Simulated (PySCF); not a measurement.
# Changing the system itself: GaC (quartet)

Aim: change spin, charge, geometry, field or solvent of GaC (quartet), one at a time, and compare with the base run.

Program: PySCF 2.14.0. Level of theory: each script names its method and basis. These are calculated values, not measurements.

1 further run of the same task is left out (it didn't finish).

## Step 1: Starting geometry

GaC (quartet): 2 atoms, charge 0, spin multiplicity 4.

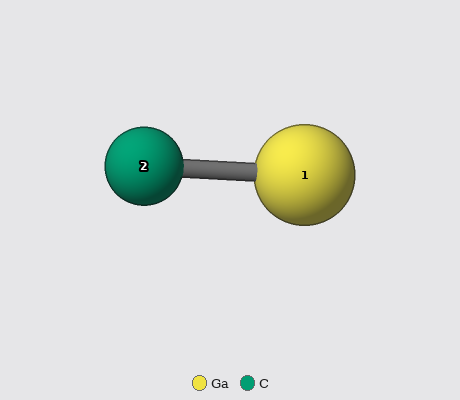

Start geometry, drawn with gallium yellow, carbon teal; atoms are numbered from 1 in the order of the file.

## Step 2: The run that the others are compared with

Input file input.py:

```python
from pyscf import gto, scf

mol = gto.M(
    atom='Ga 0 0 0; C 0 0 1.724',
    basis='6-31g',
    charge=0,
    spin=3,
    verbose=3,
)
mf = scf.UHF(mol)
mf.kernel()
mf.dip_moment()
print('orbital energies (hartree):', [e[max(0, n-3):n+3].round(4) for e, n in zip(mf.mo_energy, mol.nelec)])
```

Launch:

```
$ OMP_NUM_THREADS=1 python input.py
```

The log of this run is left out.

In short: E(SCF) = -1960.621110 Eh, ⟨S²⟩ = 3.757, μ = 0.33 D.

The bond length is a typed value, not an optimised one. The quartet is typed in the script; nothing here shows that it is the ground state.

## Step 3: Bond 2.586 Å

Edit 1 changes bond length: 1.724 Å → 2.586 Å.

Changes to input.py since step 2:

```diff
@@ -3,3 +3,3 @@
 mol = gto.M(
-    atom='Ga 0 0 0; C 0 0 1.724',
+    atom='Ga 0 0 0; C 0 0 2.586',
     basis='6-31g',
```

Launch:

```
$ OMP_NUM_THREADS=1 python input.py
```

The log of the run:

```text
converged SCF energy = -1960.62579582774  <S^2> = 3.761743  2S+1 = 4.0058672
Dipole moment(X, Y, Z, Debye): -0.00000, -0.00000, -4.57589
orbital energies (hartree): [array([-0.3245, -0.3245, -0.2916,  0.0148,  0.0148,  0.0913]), array([-1.1886, -0.5022, -0.3896,  0.0105,  0.0105,  0.0614])]
```

Run time: 0.8 s. Hardware: 1 thread of Arm Neoverse V2, shared host.

Outcome: E(SCF) = -1960.625796 Eh (-0.1275 eV from the base), ⟨S²⟩ = 3.762, μ = 4.58 D (reversed against the base).

## Step 4: Octet

Edit 2 changes spin (2S): 3 → 7.

Changes to input.py since step 2:

```diff
@@ -6,3 +6,3 @@
     charge=0,
-    spin=3,
+    spin=7,
     verbose=3,
```

Launch:

```
$ OMP_NUM_THREADS=1 python input.py
```

The log of the run:

```text
[lines on the frontier levels of each cycle are left out]
converged SCF energy = -1960.1911029085  <S^2> = 15.751733  2S+1 = 8.0004332
Dipole moment(X, Y, Z, Debye): -0.00000, -0.00000,  3.32114
orbital energies (hartree): [array([-0.4409, -0.2361, -0.2361,  0.0836,  0.1691,  0.196 ]), array([-1.2151, -1.203 , -1.203 , -0.2403,  0.014 ,  0.0495])]
```

Wall time 0.78 s (1 thread of Arm Neoverse V2, shared host).

Outcome: E(SCF) = -1960.191103 Eh (+11.7011 eV from the base), ⟨S²⟩ = 15.752, μ = 3.32 D.

This is not the lowest spin state: the same input with spin=3 ends 11.70 eV lower.

## Step 5: PCM, ε = 2.27

Edit 3 changes solvent: none (gas phase) → PCM, ε = 2.27.

Changes to input.py since step 2:

```diff
@@ -1,2 +1,2 @@
-from pyscf import gto, scf
+from pyscf import gto, scf, solvent
 
@@ -10,2 +10,4 @@
 mf = scf.UHF(mol)
+mf = solvent.PCM(mf)
+mf.with_solvent.eps = 2.27
 mf.kernel()
```

Launch:

```
$ OMP_NUM_THREADS=1 python input.py
```

The log of the run:

```text
WARN: PCM is an experimental feature. It is still in testing.
Features and APIs may be changed in the future.

converged SCF energy = -1960.62437825103  <S^2> = 3.7572194  2S+1 = 4.0036081
Dipole moment(X, Y, Z, Debye):  0.00000, -0.00000,  0.41733
orbital energies (hartree): [array([-0.4304, -0.4304, -0.3027,  0.0655,  0.0655,  0.1256]), array([-1.1568, -0.6537, -0.3098,  0.0213,  0.0213,  0.0918])]
```

It took 2.7 s on 1 thread of Arm Neoverse V2, shared host.

Result: E(SCF) = -1960.624378 Eh (-0.0889 eV from the base), ⟨S²⟩ = 3.757, μ = 0.42 D.

## Step 6: Bond 1.517 Å

Edit 4 changes bond length: 1.724 Å → 1.517 Å.

Changes to input.py since step 2:

```diff
@@ -3,3 +3,3 @@
 mol = gto.M(
-    atom='Ga 0 0 0; C 0 0 1.724',
+    atom='Ga 0 0 0; C 0 0 1.517',
     basis='6-31g',
```

Launch:

```
$ OMP_NUM_THREADS=1 python input.py
```

The log of the run:

```text
converged SCF energy = -1960.52143134051  <S^2> = 3.7591312  2S+1 = 4.004563
Dipole moment(X, Y, Z, Debye):  0.00000,  0.00000,  1.31051
orbital energies (hartree): [array([-0.4718, -0.4718, -0.2946,  0.0675,  0.0675,  0.1197]), array([-1.1781, -0.7017, -0.296 ,  0.0033,  0.0033,  0.0792])]
```

Wall time 0.81 s (1 thread of Arm Neoverse V2, shared host).

This run: E(SCF) = -1960.521431 Eh (+2.7124 eV from the base), ⟨S²⟩ = 3.759, μ = 1.31 D.

## Step 7: PCM, ε = 20.5

Edit 5 changes solvent: none (gas phase) → PCM, ε = 20.5.

Changes to input.py since step 2:

```diff
@@ -1,2 +1,2 @@
-from pyscf import gto, scf
+from pyscf import gto, scf, solvent
 
@@ -10,2 +10,4 @@
 mf = scf.UHF(mol)
+mf = solvent.PCM(mf)
+mf.with_solvent.eps = 20.5
 mf.kernel()
```

Launch:

```
$ OMP_NUM_THREADS=1 python input.py
```

The log of the run:

```text
WARN: PCM is an experimental feature. It is still in testing.
Features and APIs may be changed in the future.

converged SCF energy = -1960.62690823619  <S^2> = 3.757283  2S+1 = 4.0036398
Dipole moment(X, Y, Z, Debye):  0.00000,  0.00000,  0.51000
orbital energies (hartree): [array([-0.4278, -0.4278, -0.3007,  0.0715,  0.0715,  0.1286]), array([-1.1532, -0.6486, -0.3074,  0.0273,  0.0273,  0.0935])]
```

Run time: 2.7 s. Hardware: 1 thread of Arm Neoverse V2, shared host.

This run: E(SCF) = -1960.626908 Eh (-0.1578 eV from the base), ⟨S²⟩ = 3.757, μ = 0.51 D.

## Step 8: Doublet

Edit 6 changes spin (2S): 3 → 1.

Changes to input.py since step 2:

```diff
@@ -6,3 +6,3 @@
     charge=0,
-    spin=3,
+    spin=1,
     verbose=3,
```

Launch:

```
$ OMP_NUM_THREADS=1 python input.py
```

The log of the run:

```text
converged SCF energy = -1960.52672630066  <S^2> = 0.88265987  2S+1 = 2.1285299
Dipole moment(X, Y, Z, Debye): -0.00000, -0.00000, -2.34908
orbital energies (hartree): [array([-0.3933, -0.3867, -0.3456,  0.0061,  0.057 ,  0.0741]), array([-0.7323, -0.369 , -0.2849, -0.0123,  0.0075,  0.0915])]
```

Run time: 0.86 s. Hardware: 1 thread of Arm Neoverse V2, shared host.

This run: E(SCF) = -1960.526726 Eh (+2.5683 eV from the base), ⟨S²⟩ = 0.883, μ = 2.35 D (reversed against the base).

This is not the lowest spin state: the same input with spin=3 ends 2.57 eV lower.

## Step 9: Side by side

```tsv
run	E(SCF) (hartree)	from base (eV)	gap, α spin (eV)	SCF dipole (D)
base	-1960.621110	0	9.88	0.33
bond 2.586 Å	-1960.625796	-0.1275	8.34	4.58
octet	-1960.191103	+11.7011	8.70	3.32
PCM, ε = 2.27	-1960.624378	-0.0889	10.02	0.42
bond 1.517 Å	-1960.521431	+2.7124	9.85	1.31
PCM, ε = 20.5	-1960.626908	-0.1578	10.13	0.51
doublet	-1960.526726	+2.5683	9.57	2.35
```

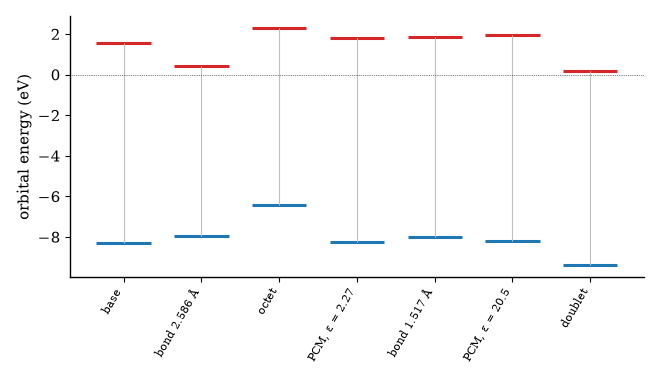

Highest filled (blue) and lowest empty (red) level of each run. Open-shell runs show the α spin alone.

What this shows: The largest comparable shift of the SCF energy, +11.701 eV, comes with the run “octet”. The octet solution found lies 11.70 eV above the base quartet at this geometry and level. A continuum solvent with ε = 2.27 lowers the energy by 0.089 eV. A continuum solvent with ε = 20.5 lowers the energy by 0.158 eV. The doublet solution found lies 2.57 eV above the base quartet at this geometry and level. With bond 2.586 Å the frontier gap moves by over 1.5 eV, which can mean another electronic state rather than the bond length alone.
